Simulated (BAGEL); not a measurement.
**C2HCl2F (SMILES FC=C(Cl)Cl) at HF/3-21G (density fitting with cc-pvqz-jkfit)**

Aim: the energy change on altering one bond length of C2HCl2F at HF/3-21G (density fitting with cc-pvqz-jkfit), from 2 runs. 

The results are computed with BAGEL 1.2.2.

## Step 1: Starting point

C2HCl2F: 6 atoms, total charge 0, spin state singlet. As SMILES, `FC=C(Cl)Cl`. The coordinates come from a PBE0-D4/def2-TZVP relaxation.

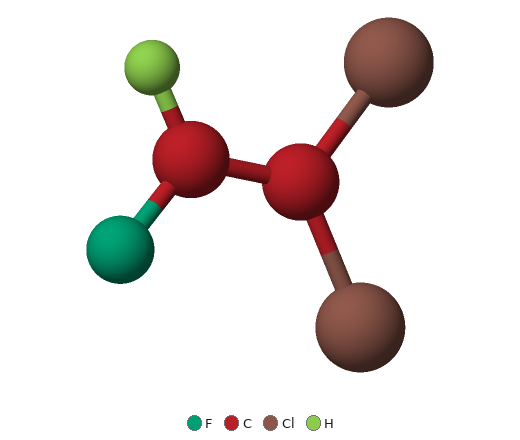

The structure, seen from a chosen angle (fluorine teal, carbon red, chlorine brown, hydrogen green).

## Step 2: A single-point energy at HF/3-21G (density fitting with cc-pvqz-jkfit)

File input.json:

```json
{ "bagel" : [

{
  "title" : "molecule",
  "basis" : "3-21g",
  "df_basis" : "cc-pvqz-jkfit",
  "angstrom" : true,
  "geometry" : [
    { "atom" : "F", "xyz" : [    0.369860,   -1.453540,    1.016570 ] },
    { "atom" : "C", "xyz" : [    0.335170,   -0.183710,    0.639080 ] },
    { "atom" : "C", "xyz" : [   -0.249490,    0.193990,   -0.489960 ] },
    { "atom" : "Cl", "xyz" : [   -1.002700,   -0.907170,   -1.549080 ] },
    { "atom" : "Cl", "xyz" : [   -0.269610,    1.845290,   -0.936840 ] },
    { "atom" : "H", "xyz" : [    0.816790,    0.505150,    1.320220 ] }
  ]
},
{
  "title" : "hf"
},
{
  "title" : "print",
  "file" : "orbitals.molden",
  "orbitals" : true
}

]}
```

The run is started by

```console
$ BAGEL_NUM_THREADS=1 BAGEL input.json > input.out
```

Standard output:

```text
* using 1 threads per process

  ===============================================================
  ===============================================================

  *** Geometry ***

  { "atom" : "F", "xyz" : [      0.698934,     -2.746793,      1.921039 ] },
  { "atom" : "C", "xyz" : [      0.633380,     -0.347162,      1.207686 ] },
  { "atom" : "C", "xyz" : [     -0.471468,      0.366588,     -0.925890 ] },
  { "atom" : "Cl", "xyz" : [     -1.894828,     -1.714303,     -2.927337 ] },
  { "atom" : "Cl", "xyz" : [     -0.509489,      3.487093,     -1.770371 ] },
  { "atom" : "H", "xyz" : [      1.543509,      0.954595,      2.494854 ] },

  Number of auxiliary basis functions:      665

  Since a DF basis is specified, we compute 2- and 3-index integrals:
    o Being stored without compression. Storage requirement is 0.016 GB

  Number of basis functions:       55
  Number of electrons      :       56

    * METHOD: MOLECULE                             0.37

  *** RHF ***

  === Nuclear Repulsion ===
   265.2574916625

      * DIIS with orbital gradients will be used.

  === RHF iteration (3-21g) ===
      0      -1089.21822012          0.01769057           0.09
      1      -1089.28717774          0.01121870           0.09
      2      -1089.31582243          0.00145315           0.09
      3      -1089.31706434          0.00038521           0.09
      4      -1089.31712537          0.00012821           0.09
      5      -1089.31713796          0.00003779           0.09
      6      -1089.31713867          0.00001216           0.09
      7      -1089.31713874          0.00000356           0.09
      8      -1089.31713875          0.00000106           0.09
      9      -1089.31713875          0.00000029           0.09
     10      -1089.31713875          0.00000009           0.09
     11      -1089.31713875          0.00000003           0.09
     12      -1089.31713875          0.00000001           0.09
     13      -1089.31713875          0.00000000           0.09
    * SCF iteration converged.

    * Permanent dipole moment:
           (   -0.342464,    -0.386402,    -0.510103) a.u.

    * METHOD: HF                                   1.40

    * METHOD: PRINT                                0.01

  ===============================================================
```

Wall time 1.9 s (1 thread of Arm Neoverse V2, shared host); peak memory 0.11 GiB.

## Step 3: The distorted shape at the same level

File input.json:

```json
{ "bagel": [

{
  "title": "molecule",
  "basis": "3-21g",
  "df_basis": "cc-pvqz-jkfit",
  "angstrom": true,
  "geometry": [
    { "atom": "F", "xyz": [       0.385956,      -2.774607,       1.374081 ] },
    { "atom": "C", "xyz": [       0.351266,      -1.504777,       0.996591 ] },
    { "atom": "C", "xyz": [      -0.233394,      -1.127077,      -0.132449 ] },
    { "atom": "Cl", "xyz": [      -0.986604,      -2.228237,      -1.191569 ] },
    { "atom": "Cl", "xyz": [      -0.269610,       1.845290,      -0.936840 ] },
    { "atom": "H", "xyz": [       0.832886,      -0.815917,       1.677731 ] }
  ]
},

{ "title": "hf", "charge": 0 },

{ "title": "print", "file": "orbitals.molden", "orbitals": true }

]}
```

The run is started by

```console
$ BAGEL_NUM_THREADS=1 BAGEL input.json > input.out
```

Standard output:

```text
* using 1 threads per process

  ===============================================================
  ===============================================================

  *** Geometry ***

  { "atom" : "F", "xyz" : [      0.729351,     -5.243247,      2.596637 ] },
  { "atom" : "C", "xyz" : [      0.663797,     -2.843616,      1.883284 ] },
  { "atom" : "C", "xyz" : [     -0.441051,     -2.129867,     -0.250292 ] },
  { "atom" : "Cl", "xyz" : [     -1.864411,     -4.210758,     -2.251739 ] },
  { "atom" : "Cl", "xyz" : [     -0.509489,      3.487093,     -1.770371 ] },
  { "atom" : "H", "xyz" : [      1.573926,     -1.541860,      3.170452 ] },

  Number of auxiliary basis functions:      665

  Since a DF basis is specified, we compute 2- and 3-index integrals:
    o Being stored without compression. Storage requirement is 0.016 GB

  Number of basis functions:       55
  Number of electrons      :       56

    * METHOD: MOLECULE                             0.38

  *** RHF ***

  === Nuclear Repulsion ===
   222.8401228135

      * DIIS with orbital gradients will be used.

  === RHF iteration (3-21g) ===
      0      -1088.93105015          0.02155814           0.09
      1      -1088.83912823          0.02955951           0.09
      2      -1089.14739571          0.00392088           0.09
      3      -1089.15374526          0.00178755           0.09
      4      -1089.15527068          0.00040955           0.09
      5      -1089.15547014          0.00012660           0.09
      6      -1089.15549001          0.00004185           0.09
      7      -1089.15549206          0.00001541           0.09
      8      -1089.15549242          0.00000833           0.09
      9      -1089.15549258          0.00000508           0.09
     10      -1089.15549267          0.00000310           0.09
     11      -1089.15549271          0.00000203           0.09
     12      -1089.15549272          0.00000110           0.09
     13      -1089.15549273          0.00000044           0.09
     14      -1089.15549273          0.00000020           0.09
     15      -1089.15549273          0.00000008           0.09
     16      -1089.15549273          0.00000004           0.09
     17      -1089.15549273          0.00000002           0.09
     18      -1089.15549273          0.00000001           0.09
     19      -1089.15549273          0.00000001           0.09
    * SCF iteration converged.

    * Permanent dipole moment:
           (   -0.292349,     1.506811,    -0.892921) a.u.

    * METHOD: HF                                   1.94

    * METHOD: PRINT                                0.01

  ===============================================================
```

Run time: 2.5 s. Hardware: 1 thread of Arm Neoverse V2, shared host; peak memory 0.1 GiB.

## Step 4: Outcome

Level: HF/3-21G (density fitting with cc-pvqz-jkfit).

| quantity | value |
| --- | --- |
| first shape: total energy | -1089.31714 Eh |
| first shape: dipole moment | 1.84 D |
| first shape: HOMO energy | -10.37 eV |
| first shape: LUMO energy | 3.72 eV |
| first shape: HOMO–LUMO gap | 14.09 eV |
| distorted shape: total energy | -1089.15549 Eh |
| distorted shape: dipole moment | 4.51 D |
| distorted shape: HOMO energy | -10.40 eV |
| distorted shape: LUMO energy | -3.01 eV |
| distorted shape: HOMO–LUMO gap | 7.40 eV |
| energy change with the C3–Cl5 bond stretched from 1.711 to 3.080 Å | 4.399 eV |

What this shows: One bond (distorted shape) is far stretched, which a spin-restricted single reference describes badly; a broken-symmetry solution may lie lower. With the C3–Cl5 bond stretched from 1.711 to 3.080 Å the energy rises by 4.40 eV (101 kcal/mol). The first shape isn't relaxed at this level, so the change isn't measured from a minimum. A restricted reference can't describe the breaking bond well at this length.
